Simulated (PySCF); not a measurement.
**GeO: density, localisation and related maps**

```xyz
2

Ge    0.0000    0.0000   -0.2896
O     0.0000    0.0000    1.3384
```

These are results of PBE0/def2-TZVPPD, non-relativistic Hamiltonian with scalar-relativistic core potentials where named, at a bond length of 1.628 Å (PySCF), not measurements.

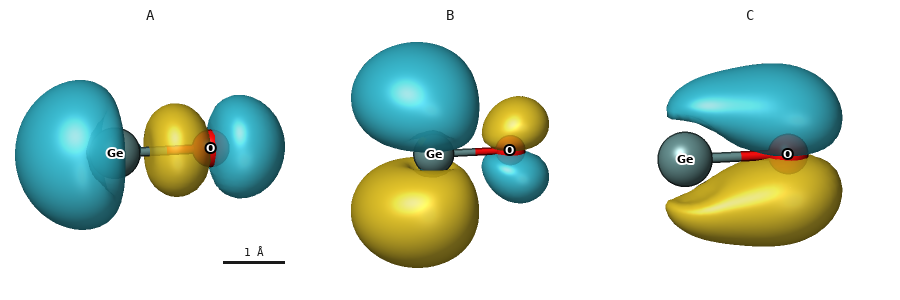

Figure 1. Three frontier orbitals, each drawn at the value that holds 80 % of its norm (yellow and cyan are the two phases), in no order; of a degenerate pair one member is drawn.

Label each orbital by symmetry, say whether it is occupied, and order them by energy.

Orbital C: π, occupied, −8.92 eV; mainly on O (80 %).
Orbital A: σ, occupied, −8.55 eV; shared between the atoms (Ge 55 %, O 45 %).
Orbital B: π, empty, −2.12 eV; mainly on Ge (85 %).

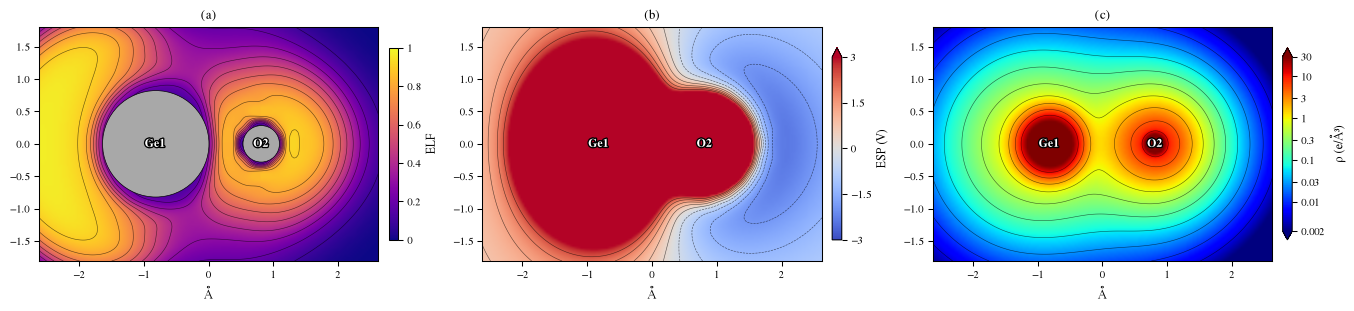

Figure 2. (a) ELF; (b) electrostatic potential; (c) electron density on a plane that holds the molecular axis. Grey discs cover the atomic cores in the ELF map.

What do the fields say about this system?

Atoms in the plane: Ge and O.
Ge–O (1.63 Å): ρ at the midpoint is about 1.4 e/Å³; the ELF peaks at about 0.85 in the valence shell of O, 0.6 Å from its nucleus, and is about 0.25 at the midpoint.
The ELF also peaks beside O2, away from the bonds: lone-pair regions.
In this plane, outside the dense part of the molecule, the potential is most negative (−2.4 V) near O2.

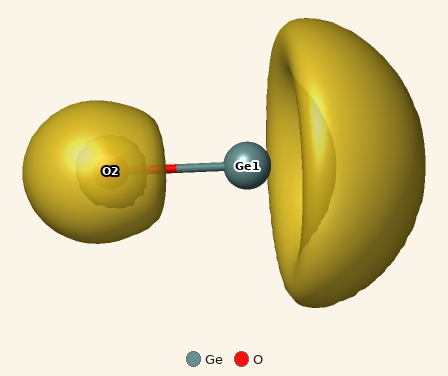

Figure 3. Isosurface of the electron localisation function at 0.75 (yellow), seen from one side. Core shells and regions of very low density are left out.

What do the ELF domains correspond to?

The surface consists of one lobe on Ge, pointing away from the bonds (lone pairs) and one region wrapped around O (its valence shell).

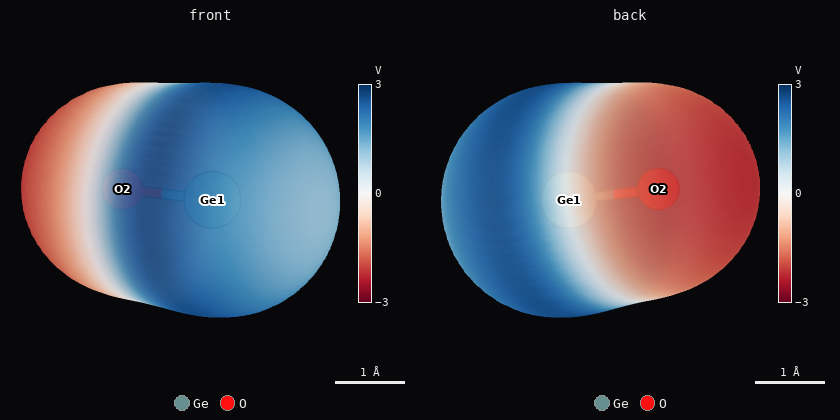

Figure 4. The molecular electrostatic potential painted on the density surface at 0.004 e/bohr³, seen from the front and from behind; the colour scale runs from red (negative) to blue (positive).

Which sites attract a positive test charge, and which a negative one?

A positive charge is drawn to the negative regions and a negative charge to the positive ones. The most negative region (about −2.2 V, or −51 kcal/mol for a unit charge) lies over O2, the most positive (about +2.6 V, or +60 kcal/mol for a unit charge) over Ge1. O2 is a likely acceptor of a hydrogen bond.
